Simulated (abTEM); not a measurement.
# High-resolution microscope picture of TiO₂ along [100]

TiO₂ in the tetragonal space group I4₁/amd, with a = 3.809 Å and c = 9.703 Å. Simulated picture (abTEM, multislice) for a parallel beam of 100 keV electrons through 19 Å of crystal, with a spherical aberration of −8.0 µm and a 35 mrad aperture. Underfocus counts as positive. On the right, the intensity at the marked columns in five pictures at separate settings of the focus.

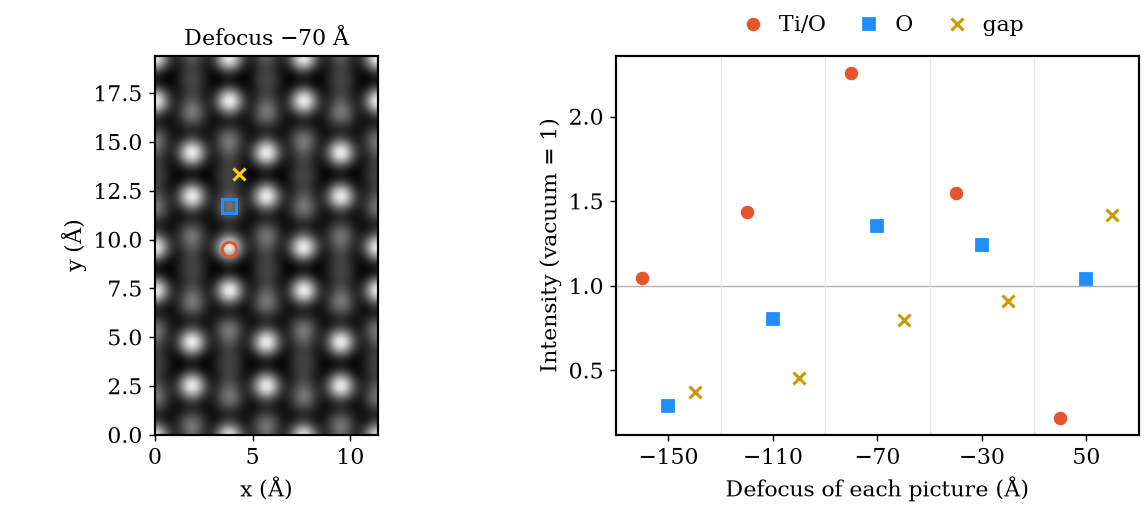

The Ti/O column is dark at a defocus of 50 Å (0.22 of the vacuum level) and bright at −70 Å (2.26). So a spot's brightness alone doesn't tell whether an atom sits there. In the picture shown, the darkest of these places is the gap between the columns (0.80) and the brightest the Ti/O column (2.26).

The run (abTEM, HRTEM image, TiO2) took 6.1 s on 1 thread of Arm Neoverse V1, shared host.
